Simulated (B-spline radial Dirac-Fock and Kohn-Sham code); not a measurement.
Atomic Bk, N5 (4d5/2) edge at 898.0 eV. Level of theory: the first Born approximation on oscillator strengths in a Dirac–Hartree–Slater potential with a Latter tail, continuum alone (no white lines or fine structure); calculated with a B-spline radial atomic code.

Before looking at the plot, say what to expect. Its caption: Energy-differential cross section of an inner-shell edge in electron energy loss, for the beam voltage and collection angle in the key.

The spectrum shows a delayed maximum about 50 eV above the edge: 2.3 b/eV just above threshold, 7.5 b/eV at most and 5.2 b/eV 300 eV higher, for 120 kV, 20 mrad. Integrated over the first 100 eV that is 691 b. For 200 kV, 20 mrad the peak is 6.9 b/eV. For 80 kV, 5 mrad the peak is 1.7 b/eV.

Here it is:

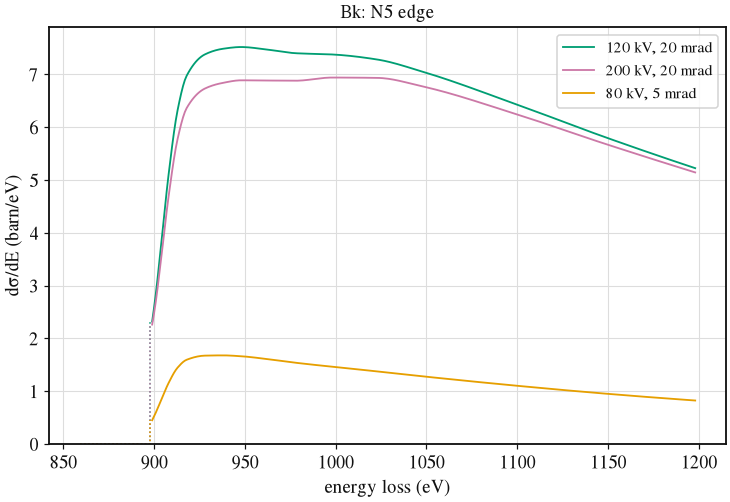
